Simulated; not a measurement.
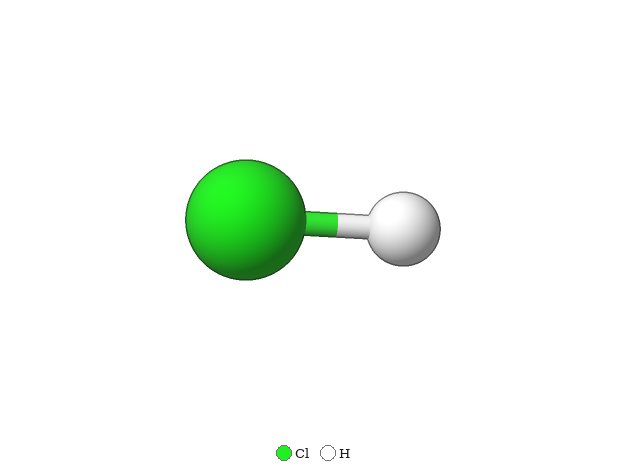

The computed structure is the end point of a PBE0-D4/def2-TZVP optimisation. Method: RKS PBE0-D4/def2-TZVP.

**What is the dipole moment?**

1.26 D.

**Estimate the harmonic zero-point energy.**

17.9 kJ/mol.

Time and hardware: the PBE0-D4/def2-TZVP vibrational analysis behind this (2 atoms in its input) took 1.2 s (wall time) on 4 threads of AMD EPYC 7R13. The host was shared with other jobs. The program was a development build.
